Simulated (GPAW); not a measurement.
# GaBi and InBi side by side

GaBi and InBi in single layers of one structure, both computed with LDA in GPAW. They differ in one element alone, Ga and In, which stand in one column of the periodic table. Each panel has its zero at its own valence-band top.

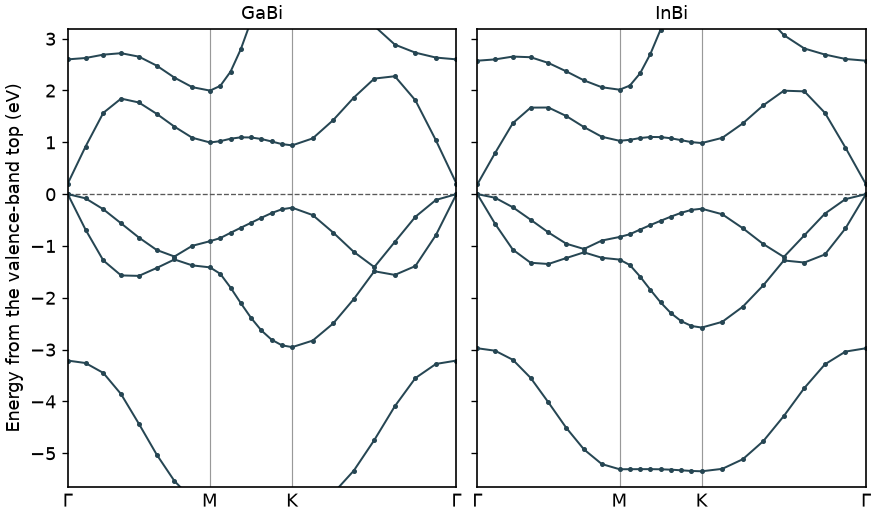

| compound | a (Å) | gap on the path (eV) | kind | valence top | conduction bottom |
| --- | --- | --- | --- | --- | --- |
| GaBi | 4.39 | 0.20 | direct | Γ | Γ |
| InBi | 4.66 | 0.19 | direct | Γ | Γ |

From GaBi to InBi the gap falls, from 0.20 to 0.19 eV. Both gaps are direct on this path. Spin–orbit coupling is left out, which matters most for the heaviest of them.

Measured cost of this study's runs, whether or not they are used above (GPAW, LDA, 2 atoms, cutoff 450 eV), on shared hosts:

| run | formula | k-mesh | hardware | wall time |
| --- | --- | --- | --- | --- |
| SCF | GaBi | 9×9×1 | 4 MPI ranks of Arm Neoverse V1 | 6.9 s |
| bands | GaBi | – | 4 MPI ranks of Arm Neoverse V1 | 9.2 s |
| SCF | InBi | 9×9×1 | 4 MPI ranks of Arm Neoverse V2 | 6.5 s |
| bands | InBi | – | 4 MPI ranks of Arm Neoverse V2 | 9.9 s |

Each time is that of one step. Some steps read the files of earlier runs, which need not all be listed here.
